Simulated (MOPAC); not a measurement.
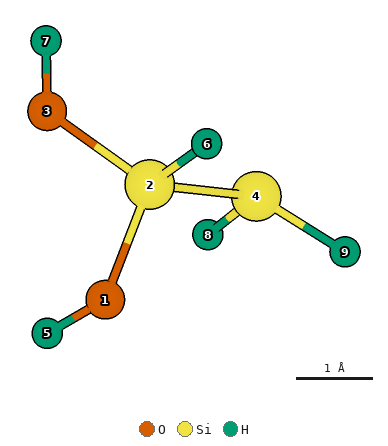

Fig. 1: The input geometry (ball-and-stick view, seen at a tilt; atoms are numbered from 1 in the order of the input).

**Si2H5O2 (charge +1): geometry relaxation (part 1 of 4)**

Si2H5O2, charge +1, computed with MNDOD, closed shell (MOPAC 23.2.5).

The geometry was optimised with MNDOD.

## What the program printed
```
MOPAC v23.2.5
MNDOD CALCULATION RESULTS

 *  MNDOD      - The MNDOD Hamiltonian to be used
 *
 *
 *
 *                 CHARGE ON SYSTEM = +1
 *
 *
 *
 *  THREADS=1  - MULTI-THREADING NOT USED
 *  CYCLES=    - DO A MAXIMUM OF 300 STEPS
 *  GNORM      - EXIT WHEN GRADIENT NORM DROPS BELOW 0.050
 *  AUX        - OUTPUT AUXILIARY INFORMATION
 *  DISP       - PRINT DISPERSION AND HYDROGEN BOND ENERGIES
disp cycles=300 gnorm=0.05 charge=1 mndod aux(precision=9) threads=1
 H5O2Si2 optimise

   ATOM   CHEMICAL          X               Y               Z
  NUMBER   SYMBOL      (ANGSTROMS)     (ANGSTROMS)     (ANGSTROMS)

     1       O          0.81932000  *   1.42863800  *  -0.69555400  *
     2      Si          0.58932100  *   0.02351300  *   0.24543800  *
     3       O          1.21424700  *  -1.30190100  *  -0.65098500  *
     4      Si         -1.58961200  *  -0.30747600  *   0.75514300  *
     5       H          0.79909300  *   1.49847900  *  -1.63774600  *
     6       H          1.27608900  *   0.21059100  *   1.48523000  *
     7       H          1.38964100  *  -2.17351900  *  -0.33490700  *
     8       H         -2.38175900  *  -0.53133900  *  -0.40253300  *
     9       H         -2.14054200  *   0.72585200  *   1.55506600  *

          CARTESIAN COORDINATES

    NO.       ATOM           X           Y           Z

     1         O          0.8193      1.4286     -0.6956
     2        Si          0.5893      0.0235      0.2454
     3         O          1.2142     -1.3019     -0.6510
     4        Si         -1.5896     -0.3075      0.7551
     5         H          0.7991      1.4985     -1.6377
     6         H          1.2761      0.2106      1.4852
     7         H          1.3896     -2.1735     -0.3349
     8         H         -2.3818     -0.5313     -0.4025
     9         H         -2.1405      0.7259      1.5551

           Empirical Formula: H5 O2 Si2  =     9 atoms

      MOLECULAR POINT GROUP   :   C1

      RHF CALCULATION, NO. OF DOUBLY OCCUPIED LEVELS = 12

          Geometry optimization using EF

          DIAGONAL MATRIX USED AS START HESSIAN
```

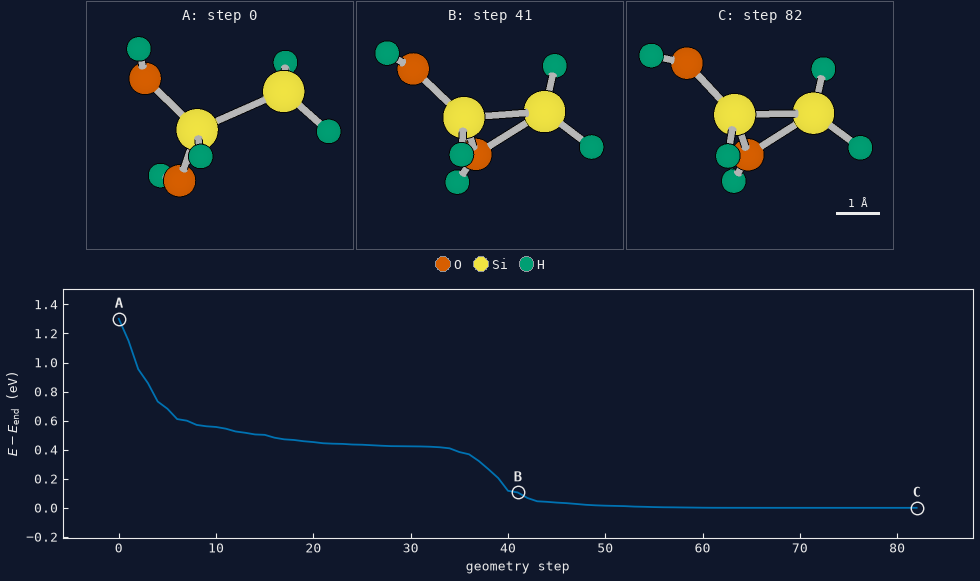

Fig. 2: Frames of the relaxation (ball-and-stick view, seen at a tilt) above the curves, on which the letters mark them (steps are counted from 0).

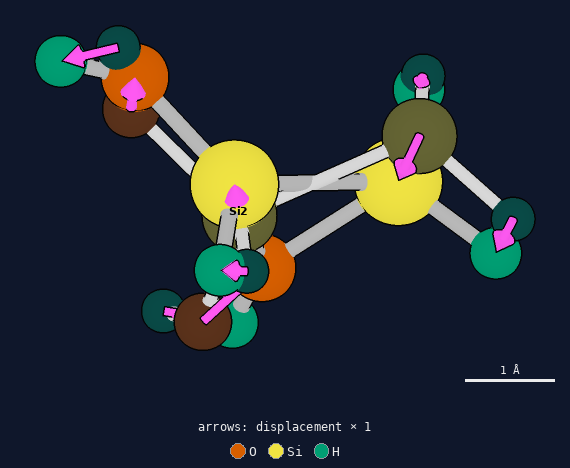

Fig. 3: Start (faint) and end (solid) with the displacements as pink arrows, at true length (ball-and-stick view, seen at a tilt). The two geometries are laid on each other by the best rigid fit. Over 82 geometry steps the energy falls by 1.301 eV. Largest force component: 3 eV/Å at the start, 0.00046 eV/Å at the end. O1 moves most after the best rigid fit: 0.92 Å. By element the largest moves are O 0.92 Å, H 0.79 Å, Si 0.75 Å. Among the contacts that change: O1–Si4 3.305 → 1.864 Å, O1–Si2 1.707 → 1.975 Å, Si2–O3 1.718 → 1.655 Å, Si2–H6 1.430 → 1.405 Å. New bonds form: O1–Si4 (3.30 → 1.86 Å). Among the angles that change: O1–Si2–Si4 112.0° → 51.4°, Si2–O1–H5 127.4° → 146.9°, Si4–Si2–H6 106.6° → 121.1°. (Atoms are counted from 1 in the order of the input.)

```
 CYCLE:     1 TIME:   0.008 TIME LEFT:  2.00D  GRAD.:   105.390 HEAT:  98.03860
 CYCLE:     2 TIME:   0.008 TIME LEFT:  2.00D  GRAD.:   116.752 HEAT:  94.55503
 CYCLE:     3 TIME:   0.004 TIME LEFT:  2.00D  GRAD.:   105.307 HEAT:  90.03570
 CYCLE:     4 TIME:   0.008 TIME LEFT:  2.00D  GRAD.:   115.030 HEAT:  87.81834
 CYCLE:     5 TIME:   0.004 TIME LEFT:  2.00D  GRAD.:    63.398 HEAT:  84.90221
 CYCLE:     6 TIME:   0.004 TIME LEFT:  2.00D  GRAD.:    68.198 HEAT:  83.75379
 CYCLE:     7 TIME:   0.004 TIME LEFT:  2.00D  GRAD.:    48.603 HEAT:  82.11569
 CYCLE:     8 TIME:   0.004 TIME LEFT:  2.00D  GRAD.:    45.045 HEAT:  81.86132
 CYCLE:     9 TIME:   0.008 TIME LEFT:  2.00D  GRAD.:    21.802 HEAT:  81.19164
 CYCLE:    10 TIME:   0.004 TIME LEFT:  2.00D  GRAD.:    12.707 HEAT:  80.97316
 CYCLE:    11 TIME:   0.004 TIME LEFT:  2.00D  GRAD.:    15.462 HEAT:  80.86205
 CYCLE:    12 TIME:   0.004 TIME LEFT:  2.00D  GRAD.:    13.309 HEAT:  80.59306
 CYCLE:    13 TIME:   0.004 TIME LEFT:  2.00D  GRAD.:    27.803 HEAT:  80.15129
 CYCLE:    14 TIME:   0.004 TIME LEFT:  2.00D  GRAD.:    11.781 HEAT:  79.94098
 CYCLE:    15 TIME:   0.004 TIME LEFT:  2.00D  GRAD.:    10.607 HEAT:  79.67760
 CYCLE:    16 TIME:   0.004 TIME LEFT:  2.00D  GRAD.:    47.930 HEAT:  79.61249
 CYCLE:    17 TIME:   0.004 TIME LEFT:  2.00D  GRAD.:    23.235 HEAT:  79.16297
 CYCLE:    18 TIME:   0.004 TIME LEFT:  2.00D  GRAD.:     9.260 HEAT:  78.90104
 CYCLE:    19 TIME:   0.004 TIME LEFT:  2.00D  GRAD.:    31.632 HEAT:  78.79993
 CYCLE:    20 TIME:   0.008 TIME LEFT:  2.00D  GRAD.:    10.627 HEAT:  78.60158
 CYCLE:    21 TIME:   0.004 TIME LEFT:  2.00D  GRAD.:     7.320 HEAT:  78.46767
 CYCLE:    22 TIME:   0.004 TIME LEFT:  2.00D  GRAD.:    15.400 HEAT:  78.28074
 CYCLE:    23 TIME:   0.004 TIME LEFT:  2.00D  GRAD.:     4.288 HEAT:  78.21114
 CYCLE:    24 TIME:   0.004 TIME LEFT:  2.00D  GRAD.:     3.842 HEAT:  78.17668
 CYCLE:    25 TIME:   0.004 TIME LEFT:  2.00D  GRAD.:     7.584 HEAT:  78.07987
 CYCLE:    26 TIME:   0.004 TIME LEFT:  2.00D  GRAD.:     5.196 HEAT:  78.04539
 CYCLE:    27 TIME:   0.004 TIME LEFT:  2.00D  GRAD.:     5.885 HEAT:  77.96613
 CYCLE:    28 TIME:   0.004 TIME LEFT:  2.00D  GRAD.:     4.894 HEAT:  77.88538
 CYCLE:    29 TIME:   0.004 TIME LEFT:  2.00D  GRAD.:     3.943 HEAT:  77.82300
 CYCLE:    30 TIME:   0.004 TIME LEFT:  2.00D  GRAD.:     4.038 HEAT:  77.80815
 CYCLE:    31 TIME:   0.004 TIME LEFT:  2.00D  GRAD.:     3.512 HEAT:  77.78928
 CYCLE:    32 TIME:   0.004 TIME LEFT:  2.00D  GRAD.:     3.395 HEAT:  77.77220
 CYCLE:    33 TIME:   0.004 TIME LEFT:  2.00D  GRAD.:     4.860 HEAT:  77.72900
 CYCLE:    34 TIME:   0.004 TIME LEFT:  2.00D  GRAD.:     7.646 HEAT:  77.64262
 CYCLE:    35 TIME:   0.004 TIME LEFT:  2.00D  GRAD.:    13.075 HEAT:  77.47356
 CYCLE:    36 TIME:   0.004 TIME LEFT:  2.00D  GRAD.:    28.815 HEAT:  76.88525
 CYCLE:    37 TIME:   0.020 TIME LEFT:  2.00D  GRAD.:    64.862 HEAT:  76.52367
 CYCLE:    38 TIME:   0.004 TIME LEFT:  2.00D  GRAD.:    25.970 HEAT:  75.46469
 CYCLE:    39 TIME:   0.004 TIME LEFT:  2.00D  GRAD.:    18.888 HEAT:  74.14771
 CYCLE:    40 TIME:   0.008 TIME LEFT:  2.00D  GRAD.:    29.368 HEAT:  72.74999
 CYCLE:    41 TIME:   0.004 TIME LEFT:  2.00D  GRAD.:    54.390 HEAT:  70.73390
 CYCLE:    42 TIME:   0.004 TIME LEFT:  2.00D  GRAD.:    27.352 HEAT:  70.47206
 CYCLE:    43 TIME:   0.008 TIME LEFT:  2.00D  GRAD.:    41.666 HEAT:  69.59193
 CYCLE:    44 TIME:   0.008 TIME LEFT:  2.00D  GRAD.:    21.330 HEAT:  69.06949
 CYCLE:    45 TIME:   0.008 TIME LEFT:  2.00D  GRAD.:    16.129 HEAT:  68.98422
 CYCLE:    46 TIME:   0.004 TIME LEFT:  2.00D  GRAD.:    17.564 HEAT:  68.86127
 CYCLE:    47 TIME:   0.004 TIME LEFT:  2.00D  GRAD.:    10.268 HEAT:  68.77422
 CYCLE:    48 TIME:   0.004 TIME LEFT:  2.00D  GRAD.:     8.381 HEAT:  68.64615
 CYCLE:    49 TIME:   0.004 TIME LEFT:  2.00D  GRAD.:    11.796 HEAT:  68.51120
 CYCLE:    50 TIME:   0.008 TIME LEFT:  2.00D  GRAD.:     8.809 HEAT:  68.42641
 CYCLE:    51 TIME:   0.004 TIME LEFT:  2.00D  GRAD.:    12.611 HEAT:  68.37126
 CYCLE:    52 TIME:   0.004 TIME LEFT:  2.00D  GRAD.:     9.569 HEAT:  68.33601
 CYCLE:    53 TIME:   0.004 TIME LEFT:  2.00D  GRAD.:     6.880 HEAT:  68.29845
 CYCLE:    54 TIME:   0.004 TIME LEFT:  2.00D  GRAD.:    10.006 HEAT:  68.22585
 CYCLE:    55 TIME:   0.004 TIME LEFT:  2.00D  GRAD.:     6.089 HEAT:  68.19296
 CYCLE:    56 TIME:   0.004 TIME LEFT:  2.00D  GRAD.:     3.306 HEAT:  68.14975
 CYCLE:    57 TIME:   0.004 TIME LEFT:  2.00D  GRAD.:     2.917 HEAT:  68.12008
 CYCLE:    58 TIME:   0.004 TIME LEFT:  2.00D  GRAD.:     3.101 HEAT:  68.10772
 CYCLE:    59 TIME:   0.004 TIME LEFT:  2.00D  GRAD.:     3.352 HEAT:  68.08699
 CYCLE:    60 TIME:   0.004 TIME LEFT:  2.00D  GRAD.:     3.100 HEAT:  68.06991
 CYCLE:    61 TIME:   0.004 TIME LEFT:  2.00D  GRAD.:     2.814 HEAT:  68.05048
 CYCLE:    62 TIME:   0.004 TIME LEFT:  2.00D  GRAD.:     1.926 HEAT:  68.04012
 CYCLE:    63 TIME:   0.004 TIME LEFT:  2.00D  GRAD.:     1.812 HEAT:  68.03649
 CYCLE:    64 TIME:   0.004 TIME LEFT:  2.00D  GRAD.:     0.960 HEAT:  68.03555
 CYCLE:    65 TIME:   0.004 TIME LEFT:  2.00D  GRAD.:     0.856 HEAT:  68.03474
 CYCLE:    66 TIME:   0.008 TIME LEFT:  2.00D  GRAD.:     0.686 HEAT:  68.03285
 CYCLE:    67 TIME:   0.000 TIME LEFT:  2.00D  GRAD.:     0.539 HEAT:  68.03206
 CYCLE:    68 TIME:   0.008 TIME LEFT:  2.00D  GRAD.:     0.503 HEAT:  68.03114
 CYCLE:    69 TIME:   0.004 TIME LEFT:  2.00D  GRAD.:     0.365 HEAT:  68.03101
 CYCLE:    70 TIME:   0.000 TIME LEFT:  2.00D  GRAD.:     0.237 HEAT:  68.03091
 CYCLE:    71 TIME:   0.004 TIME LEFT:  2.00D  GRAD.:     0.226 HEAT:  68.03082
 CYCLE:    72 TIME:   0.004 TIME LEFT:  2.00D  GRAD.:     0.220 HEAT:  68.03070
 CYCLE:    73 TIME:   0.008 TIME LEFT:  2.00D  GRAD.:     0.179 HEAT:  68.03064
 CYCLE:    74 TIME:   0.004 TIME LEFT:  2.00D  GRAD.:     0.296 HEAT:  68.03059
 CYCLE:    75 TIME:   0.004 TIME LEFT:  2.00D  GRAD.:     0.222 HEAT:  68.03052
 CYCLE:    76 TIME:   0.004 TIME LEFT:  2.00D  GRAD.:     0.141 HEAT:  68.03048
 CYCLE:    77 TIME:   0.004 TIME LEFT:  2.00D  GRAD.:     0.132 HEAT:  68.03041
 CYCLE:    78 TIME:   0.004 TIME LEFT:  2.00D  GRAD.:     0.262 HEAT:  68.03054
 CYCLE:    79 TIME:   0.004 TIME LEFT:  2.00D  GRAD.:     0.136 HEAT:  68.03019
 CYCLE:    80 TIME:   0.004 TIME LEFT:  2.00D  GRAD.:     0.100 HEAT:  68.03016
 CYCLE:    81 TIME:   0.004 TIME LEFT:  2.00D  GRAD.:     0.067 HEAT:  68.03015
 CYCLE:    82 TIME:   0.004 TIME LEFT:  2.00D  GRAD.:     0.215 HEAT:  68.03043
 CYCLE:    83 TIME:   0.004 TIME LEFT:  2.00D  GRAD.:     0.018 HEAT:  68.03015

     GRADIENT =  0.01835 IS LESS THAN CUTOFF =  0.05000

 -------------------------------------------------------------------------------
 disp cycles=300 gnorm=0.05 charge=1 mndod aux(precision=9) threads=1
 H5O2Si2 optimise

     GEOMETRY OPTIMISED USING EIGENVECTOR FOLLOWING (EF).
     SCF FIELD WAS ACHIEVED

                              MNDOD CALCULATION

          FINAL HEAT OF FORMATION =         68.03015 KCAL/MOL =     284.63813 KJ/MOL

          TOTAL ENERGY            =     -20335.28738 KCAL/MOL = ELECTRONIC ENERGY + CORE-CORE REPULSION
          ENERGY OF ATOMS         =      20403.31753 KCAL/MOL
                              SUM =         68.03015 KCAL/MOL
          DISPERSION ENERGY       =          0.00000 KCAL/MOL
                              SUM =         68.03015 KCAL/MOL = FINAL HEAT OF FORMATION

          TOTAL ENERGY            =       -881.80423 EV
          ELECTRONIC ENERGY       =      -2349.61915 EV
          CORE-CORE REPULSION     =       1467.81492 EV
          COSMO AREA              =        127.78 SQUARE ANGSTROMS
          COSMO VOLUME            =        120.52 CUBIC ANGSTROMS

          GRADIENT NORM           =          0.01835          =       0.00612 PER ATOM
          IONIZATION POTENTIAL    =         16.300758 EV
          HOMO LUMO ENERGIES (EV) =        -16.301 -5.326
          NO. OF FILLED LEVELS    =         12
          MOLECULAR WEIGHT        =         93.2093         POINT GROUP:  C1

          MOLECULAR DIMENSIONS (Angstroms)

            Atom       Atom       Distance
            H     9    H     7     5.53000
            H     8    H     6     3.97669
            H     5    H     9     2.66275

          SCF CALCULATIONS        =         92

          WALL-CLOCK TIME         =      0.395 SECONDS
          COMPUTATION TIME        =      0.396 SECONDS

   ATOM   CHEMICAL          X               Y               Z
  NUMBER   SYMBOL      (ANGSTROMS)     (ANGSTROMS)     (ANGSTROMS)

     1       O         -0.04373324  *   1.15213921  *  -0.52093574  *
     2      Si          0.80234236  *  -0.35453883  *   0.43619846  *
     3       O          1.33942269  *  -1.54295915  *  -0.58209729  *
     4      Si         -1.39126228  *   0.25536694  *   0.40281198  *
     5       H          0.08265028  *   1.92016376  *  -1.06675355  *
     6       H          1.69268968  *   0.18610821  *   1.37911029  *
     7       H          2.18646028  *  -1.93366742  *  -0.76448644  *
     8       H         -2.31262083  *  -0.37181116  *  -0.44176936  *
     9       H         -1.93832360  *   1.01586159  *   1.44172124  *

                             CARTESIAN COORDINATES

   1    O       -0.043733243     1.152139206    -0.520935741
   2   Si        0.802342360    -0.354538835     0.436198455
   3    O        1.339422694    -1.542959150    -0.582097289
   4   Si       -1.391262277     0.255366939     0.402811979
   5    H        0.082650284     1.920163762    -1.066753554
   6    H        1.692689681     0.186108207     1.379110285
   7    H        2.186460279    -1.933667421    -0.764486442
   8    H       -2.312620833    -0.371811165    -0.441769364
   9    H       -1.938323601     1.015861590     1.441721239

           Empirical Formula: H5 O2 Si2  =     9 atoms

      MOLECULAR POINT GROUP   :   C1

                  EIGENVALUES
 -47.42983 -46.10783 -27.39498 -25.34123 -22.92258 -21.77584 -20.64532 -20.20734
 -19.20000 -18.80520 -18.50606 -16.30076  -5.32563  -4.85762  -3.79435  -3.07085
  -2.80290  -2.16760  -1.69068   0.54692   1.37890   6.64609   6.72763   7.20918
   7.66360   7.84536   8.10264   8.64740   9.06996   9.30773   9.95847

              NET ATOMIC CHARGES AND DIPOLE CONTRIBUTIONS

  ATOM NO.   TYPE          CHARGE      No. of ELECS.   s-Pop       p-Pop       d-Pop
    1          O          -0.449321        6.4493     1.69525     4.75407
    2         Si           0.848581        3.1514     1.09608     1.64683     0.40851
    3          O          -0.412523        6.4125     1.72284     4.68968
    4         Si           0.965693        3.0343     1.10131     1.67810     0.25489
    5          H           0.297064        0.7029     0.70294
    6          H          -0.187193        1.1872     1.18719
    7          H           0.315778        0.6842     0.68422
    8          H          -0.186898        1.1869     1.18690
    9          H          -0.191180        1.1912     1.19118
 DIPOLE           X         Y         Z       TOTAL
 POINT-CHG.    -0.175    -0.226     0.742     0.795
 HYBRID         0.760     1.014    -0.789     1.492
 SUM            0.584     0.788    -0.047     0.982

          ATOMIC ORBITAL ELECTRON POPULATIONS

     Atom    s        px        py        pz      x^2-y^2     xz        z^2       yz        xy
    1  O   1.69525   1.62076   1.47592   1.65739
    2 Si   1.09608   0.78212   0.40748   0.45724   0.10560   0.07378   0.07602   0.08422   0.06889
    3  O   1.72284   1.43387   1.58145   1.67436
    4 Si   1.10131   0.65038   0.48833   0.53940   0.03832   0.06759   0.03625   0.03886   0.07387
    5  H   0.70294
    6  H   1.18719
    7  H   0.68422
    8  H   1.18690
    9  H   1.19118

 *                    *
 * JOB ENDED NORMALLY *
 *                    *

 TOTAL JOB TIME:             0.40 SECONDS

 == MOPAC DONE ==
```

## Trajectory as extended XYZ (Å, eV, eV/Å), 83 frames, from step=0 to step=82
```
9
Properties=species:S:1:pos:R:3:forces:R:3 step=0 energy=4.25136
O     0.8193    1.4286   -0.6956   -0.8069  -0.9081   0.9250
Si    0.5893    0.0235    0.2454    3.0192  -0.1757  -0.8886
O     1.2142   -1.3019   -0.6510   -0.7537   0.6286   0.3983
Si   -1.5896   -0.3075    0.7551   -1.0363   1.8847  -1.0053
H     0.7991    1.4985   -1.6377    0.0013   0.1102  -0.3613
H     1.2761    0.2106    1.4852   -0.4873   0.0195   0.1024
H     1.3896   -2.1735   -0.3349    0.1965  -0.2429  -0.0428
H    -2.3818   -0.5313   -0.4025   -0.0346  -0.5206   0.6291
H    -2.1405    0.7259    1.5551   -0.0982  -0.7957   0.2432
9
Properties=species:S:1:pos:R:3:forces:R:3 step=1 energy=4.10029
O     0.7919    1.4031   -0.6641   -0.4746   1.0163  -2.7002
Si    0.6358    0.0168    0.2141    1.1342  -0.1039   1.8206
O     1.2041   -1.2838   -0.6323    0.3195  -2.0154  -0.4615
Si   -1.6057   -0.2859    0.7423    0.2135   1.5360  -0.6305
H     0.7947    1.5002   -1.6531    0.0409   0.0133   1.8956
H     1.2680    0.2131    1.4884   -0.4561  -0.0495  -0.0033
H     1.3950   -2.1787   -0.3352    0.0351   0.5799  -0.3848
H    -2.3827   -0.5526   -0.3712   -0.4932  -0.5449   0.0516
H    -2.1429    0.6993    1.5696   -0.3192  -0.4319   0.4124
9
Properties=species:S:1:pos:R:3:forces:R:3 step=2 energy=3.90432
O     0.7479    1.4030   -0.6931   -0.4783  -0.5713   2.4758
Si    0.7004    0.0049    0.2545   -0.3458   0.8732  -0.4256
O     1.1952   -1.2959   -0.6447    0.1768  -0.9908  -0.3606
Si   -1.6248   -0.2525    0.7145    1.4660   1.2179  -0.1549
H     0.7884    1.5065   -1.5982    0.1552   0.3655  -2.2298
H     1.2524    0.2116    1.4936    0.2254   0.1114   0.9023
H     1.4021   -2.1715   -0.3549    0.2498  -0.3093  -0.1895
H    -2.3902   -0.5871   -0.3433   -0.9211  -0.6135  -0.5542
H    -2.1503    0.6567    1.5997   -0.5279  -0.0829   0.5365
9
Properties=species:S:1:pos:R:3:forces:R:3 step=3 energy=3.80816
O     0.7186    1.4012   -0.6770   -0.2089   0.1334  -0.8541
Si    0.7100    0.0212    0.2721    0.1523  -1.1826  -1.4070
O     1.2004   -1.3385   -0.6626   -0.9962   3.0330   0.0941
Si   -1.6109   -0.2290    0.7002    0.8388   0.9576  -0.4432
H     0.7861    1.5135   -1.6366    0.0221  -0.0559   0.8892
H     1.2484    0.2159    1.5220    0.2724   0.0532   0.7621
H     1.4086   -2.1690   -0.3672    0.7510  -2.3752   0.6311
H    -2.4067   -0.6176   -0.3577   -0.4356  -0.3551   0.0115
H    -2.1620    0.6399    1.6261   -0.3959  -0.2085   0.3163
9
Properties=species:S:1:pos:R:3:forces:R:3 step=4 energy=3.68171
O     0.6982    1.3965   -0.6734   -0.1612   0.1697  -0.9318
Si    0.7078    0.0042    0.2623    0.4575  -0.1417   0.1245
O     1.1958   -1.3202   -0.6599    0.2194  -1.2683   0.7244
Si   -1.5865   -0.2064    0.6893   -0.2452   0.7797  -0.5948
H     0.7857    1.5163   -1.6321    0.0060  -0.0659   0.9650
H     1.2504    0.2183    1.5712   -0.1475  -0.1245  -0.3095
H     1.4220   -2.2156   -0.3518   -0.1283   1.1048  -0.5465
H    -2.4252   -0.6456   -0.3711    0.1316  -0.0305   0.6053
H    -2.1762    0.6265    1.6548   -0.1323  -0.4232  -0.0365
```
